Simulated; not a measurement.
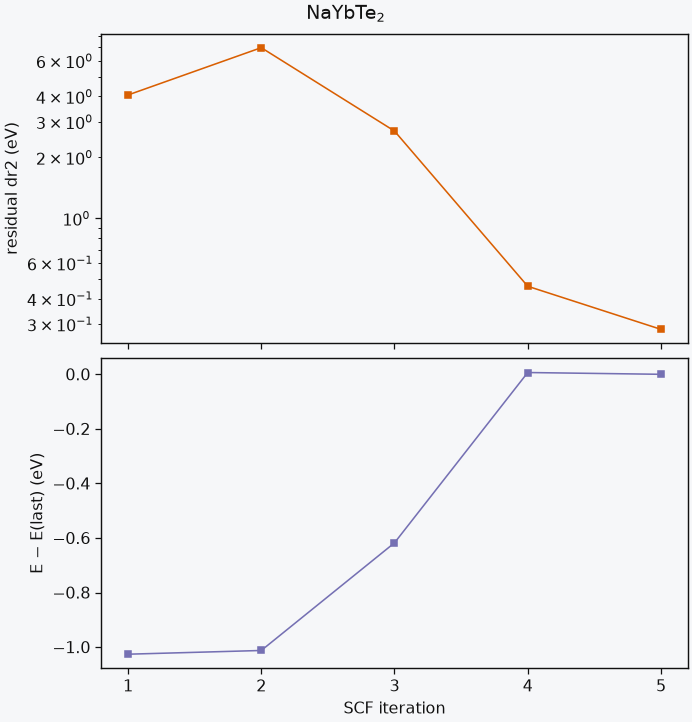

The plot shows the SCF iterations of a calculation: density residual dr2, Harris–Foulkes energy less its last value.

NaYbTe₂ (4 atoms in the cell), run with an electronic-structure code.

```
crystal:
  lattice:
    - [2.227272950984, 1.285916637809, 7.5831964881]
    - [-2.227272950984, 1.285916637809, 7.5831964881]
    - [0.0, -2.571833275619, 7.5831964881]
  atoms:
    - { symbol: Na, position: [0.5, 0.5, 0.5] }
    - { symbol: Yb, position: [0.0, 0.0, 0.0], spin: 1.0, spin_axis: [0, 0, 1] }
    - { symbol: Te, position: [0.2545313729, 0.2545313729, 0.2545313729] }
    - { symbol: Te, position: [0.7454686271, 0.7454686271, 0.7454686271] }
basis:
  ecutwfc: 420
  ecutrho_ratio: 4
kpoints:
  mp_grid: { grid: [8, 8, 8] }
hamiltonian:
  xc: pbe
  hubbard: { sites: [{ species: Yb, l: f, u_eff: 6.0 }] }
  pseudopotentials: { kind: paw_fr }
scf:
  occupations: { method: gaussian, width: 0.05 }
  mixing: { algorithm: msr1, beta: 0.5 }
output:
  forces: true
  stress: true
  write_density: true
  write_potential: true
  elf: true
  volumetric_format: npy
magnetization:
  noncollinear: true
  spin_orbit: true
accuracy: medium
```

Run as:
```bash
dft run input.yaml --threads 2 --pin off --max-ram 2662MiB --backend cpu --events-out ev --progress --plain --runs-dir out
```

Question: Was self-consistency reached?

Answer: It did not finish: the time limit cut it off after 5 iterations. The residual is still falling at the last step (down to 0.28).

Question: What is the residual at the start and at the end?

Answer: It starts near 4 and ends near 0.28 eV.

The run behind this (4 atoms in its input) was stopped at its time limit after 81 s of wall time on 2 threads of Arm Neoverse V1, with a peak memory of 1.9 GiB. The host was shared, so the time is rough. The program was a development build.
